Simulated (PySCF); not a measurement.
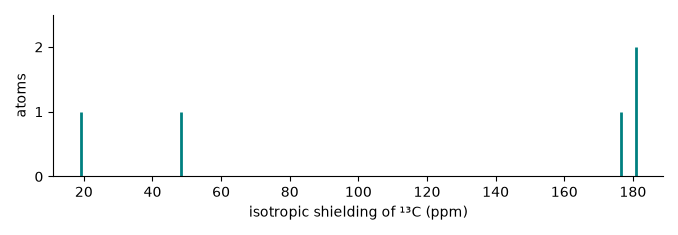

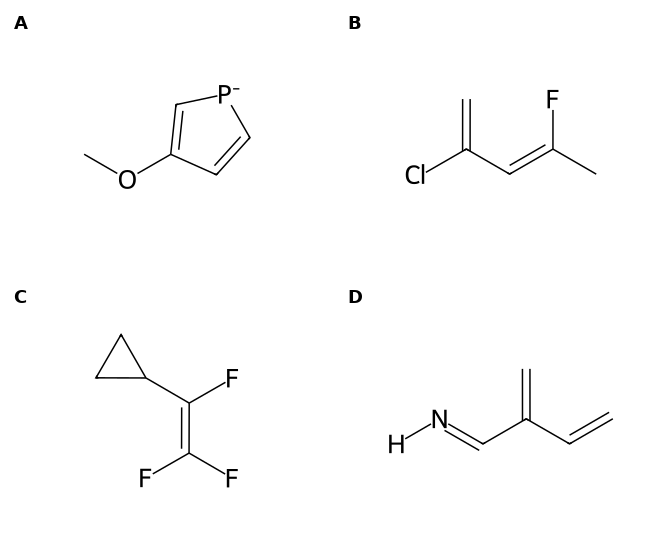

The sticks are computed shieldings of one of the molecules, for one fixed geometry (GFN2-xTB) with near-equal lines merged to their mean. Low shielding means a high chemical shift. Method: GIAO PBE0/pcSseg-1 NMR shielding, non-relativistic, gas phase (PySCF 2.14.0).

**Which molecule gives this pattern?**

C, `FC(F)=C(F)C1CC1`. Its 5 C atoms give lines at 19.1, 48.4, 176.5, 180.8 (2 atoms) ppm.

The geometry is semi-empirical. Around P such bond lengths and angles can be off by a tenth of an ångström or more and by several degrees, and values that hang on the shape move with them.

Time and hardware: 4 timed runs behind this (PBE0/pcSseg-1 NMR shielding; inputs of 13 atoms) needed 12 to 51 s of wall time each, on one thread (processor not recorded).
